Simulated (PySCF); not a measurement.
```xyz
11
charge -1, multiplicity 1
O     2.7317   -0.7852    0.6822
C     2.2264    0.1716    0.0834
O     2.7468    1.1602   -0.4476
C     0.6855    0.1275   -0.0202
C    -0.2115   -0.7878    0.4394
C    -1.5534   -0.4625    0.1381
C    -1.6564    0.7035   -0.5511
S    -0.1135    1.4221   -0.8421
H     0.0945   -1.6671    0.9787
H    -2.4000   -1.0697    0.4210
H    -2.5448    1.1900   -0.9078
```

Geometry: an end point of a reaction path computed with GFN2-xTB.

Describe the molecule in this file.

Formula C5H3O2S(-). Its SMILES string is `O=C([O-])c1cccs1`. Independent rings (smallest set): 1 of 5 members, 1 of them aromatic. All atoms lie on one plane. Coordination: 5 C trigonal planar; 1 S bent.

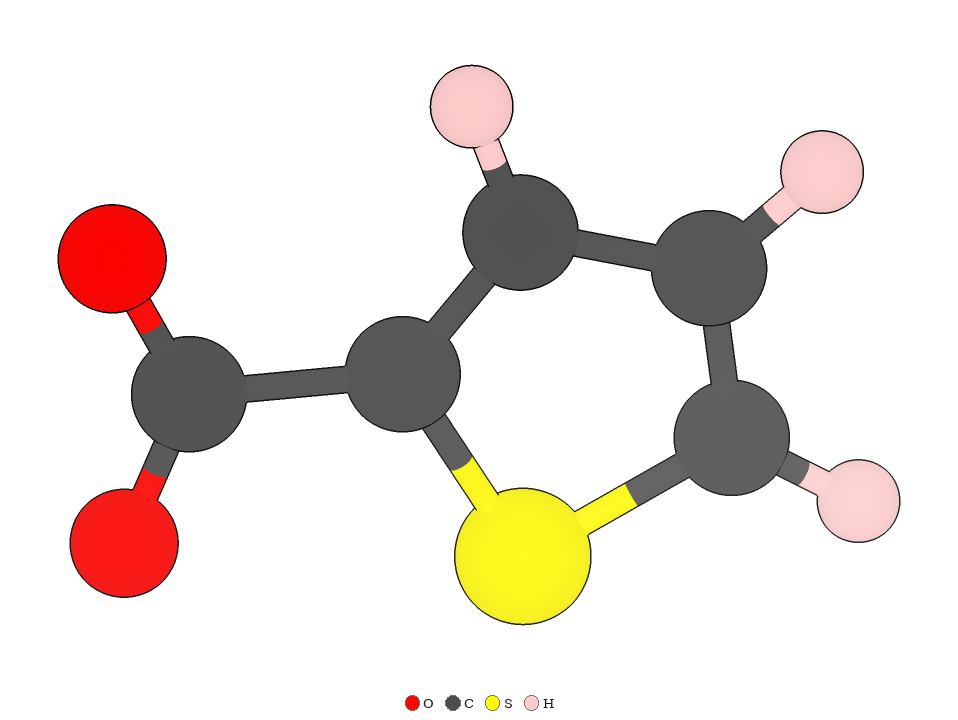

Cost: the PBE0/pcSseg-1 NMR shielding run behind this (11 atoms in its input) took 15 s of wall time on one thread of Arm Neoverse V2, with a peak memory of 0.73 GiB. The host was shared with other jobs.
